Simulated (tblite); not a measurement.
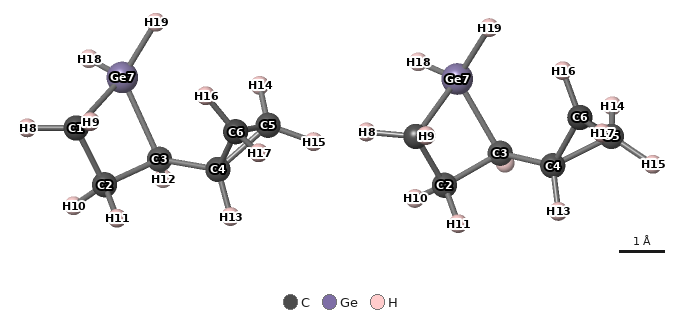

Two geometries of C6H12Ge, drawn at one scale. One is the start of a relaxation, the other its converged end. Style: ball-and-stick. Shown face on.

Theory: GFN2-xTB geometry optimisation, gas phase in tblite 0.8.0. 

Which one is relaxed?

The left one is the relaxed one. After 79 geometry steps the energy has fallen by 67.7 kJ/mol. The largest move after the best rigid fit is that of H16, 0.79 Å. Largest moves by element: H 0.79 Å, C 0.35 Å, Ge 0.23 Å. Some distances before and after: C3–Ge7 1.927 → 2.006 Å, C1–Ge7 1.929 → 1.988 Å, C5–H15 1.126 → 1.080 Å, C1–H8 1.127 → 1.087 Å. Bond angles that change, for instance: Ge7–C1–H8 107.7° → 120.3°, H18–Ge7–H19 116.9° → 106.1°, C4–C3–H12 116.7° → 108.3°. Among other motions, torsion angles change about C3–C4 by about 30°. The run took 0.43 s on 1 thread of Arm Neoverse V2, on a shared host.
